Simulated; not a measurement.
# 2H-WSeTe monolayer: how its atoms lie

2H-WSeTe monolayer; a = 3.396 Å in the plane. The picture shows the structure after relaxing cell and atoms with PBE with D3(BJ) dispersion.

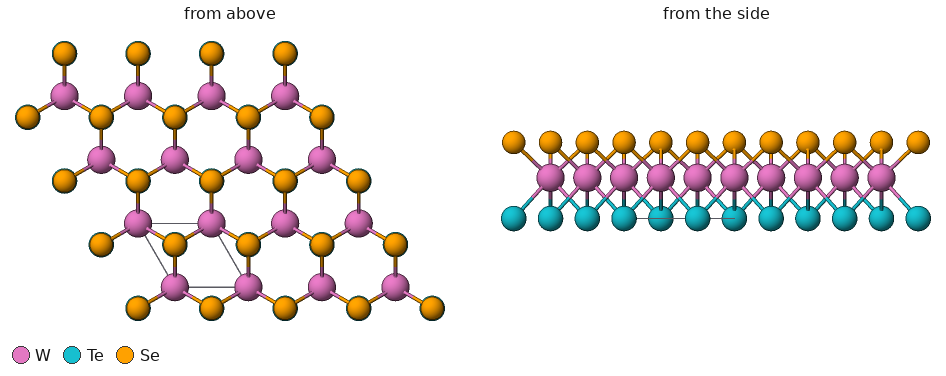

From bottom to top the planes hold Te, W, Se, and the layer measures 3.51 Å from the lowest to the highest nuclei. Each W has three Se and three Te neighbours, three at 2.55 Å and three at 2.72 Å, at the corners of a distorted trigonal prism. Seen from above, the lower neighbours of W hide right under the upper ones, as in any trigonal prism that stands upright.

The run (cell relaxation, PBE-D3(BJ), TeWSe, 3 atoms, k-mesh 12×12×1, cutoff 420 eV) took 30 s on 4 threads of Arm Neoverse V1, shared host.
